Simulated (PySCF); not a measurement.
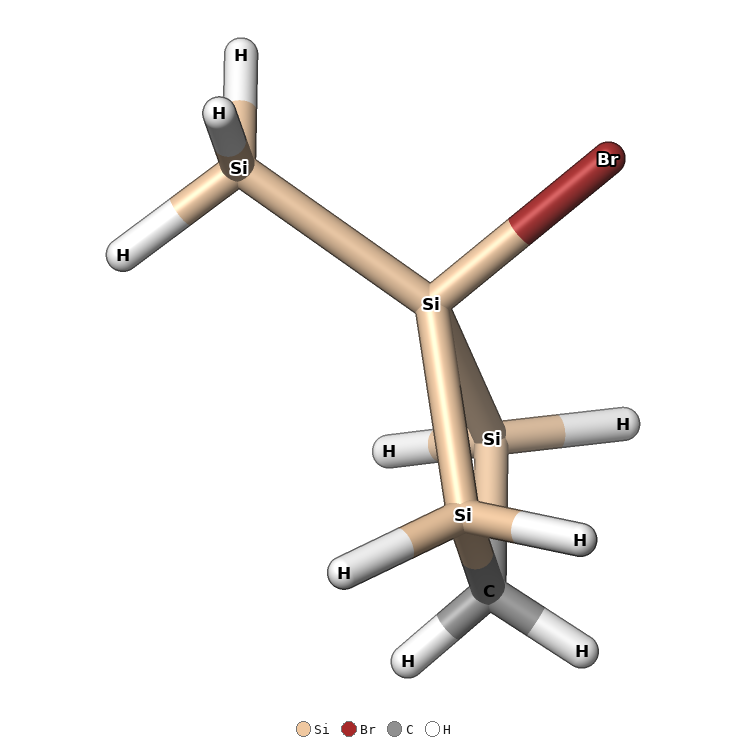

The computed structure is the end point of a GFN2-xTB optimisation. No frequency run is at hand to confirm it as a minimum. Method: ωB97X-D/def2-SVPD, gas phase (PySCF 2.14.0). Excitations: vertical, linear response.

Estimate the brightest of the 8 lowest singlets.

6.18 eV.

Estimate the HOMO energy (Kohn–Sham orbital).

−9.07 eV.

Estimate the lowest vertical singlet excitation.

4.50 eV.

Estimate the mean static polarisability.

149.6 bohr³.

The geometry is semi-empirical. Around Br, Si such bond lengths and angles can be off by a tenth of an ångström or more and by several degrees, and values that hang on the shape move with them.

Run time: the TDDFT wB97X-D/def2-SVPD run behind this (15 atoms in its input) took 58 s of wall time on one thread of Arm Neoverse V2, with a peak memory of 0.95 GiB. The host was shared, so the time is rough.
